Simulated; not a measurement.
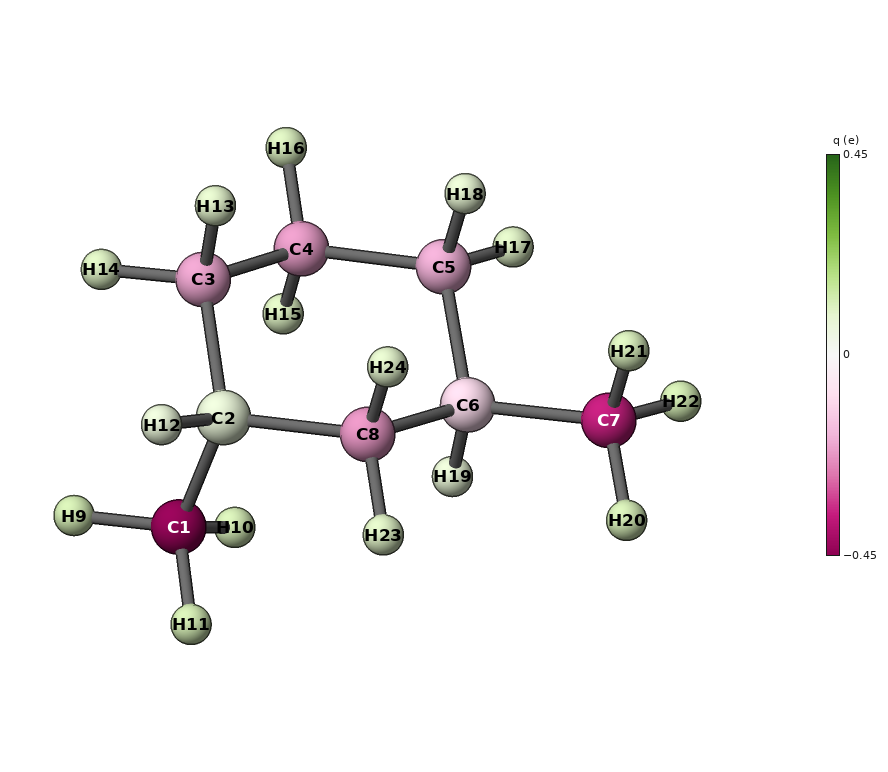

Atoms are coloured by their Mulliken charges. The computed structure is the end point of a PBE0-D4/def2-TZVP optimisation. No frequency run is at hand to confirm it as a minimum. Level of theory: RKS PBE0-D4/def2-TZVP.

Which atom carries the highest charge (most positive or least negative)?

H9, H10, H11, H20, H22 (0.12 e).

And the lowest?

C1 (−0.43 e).

List the Mulliken charges.

| atom | value (e) |
| --- | --- |
| C1 | −0.43 |
| C2 | 0.07 |
| C3 | −0.20 |
| C4 | −0.21 |
| C5 | −0.19 |
| C6 | −0.10 |
| C7 | −0.35 |
| C8 | −0.22 |
| H9 | 0.12 |
| H10 | 0.12 |
| H11 | 0.12 |
| H12 | 0.07 |
| H13 | 0.09 |
| H14 | 0.10 |
| H15 | 0.10 |
| H16 | 0.11 |
| H17 | 0.10 |
| H18 | 0.08 |
| H19 | 0.08 |
| H20 | 0.12 |
| H21 | 0.11 |
| H22 | 0.12 |
| H23 | 0.10 |
| H24 | 0.09 |

Mulliken values depend strongly on the basis set and can even reverse the polarity of a bond.

Cost: the PBE0-D4/def2-TZVP relaxation behind this (24 atoms in its input) needed 35 s of wall time on one NVIDIA H100 GPU, with 4 threads of AMD EPYC 7R13. The host and GPU were shared, so the time is rough. The program was a development build.
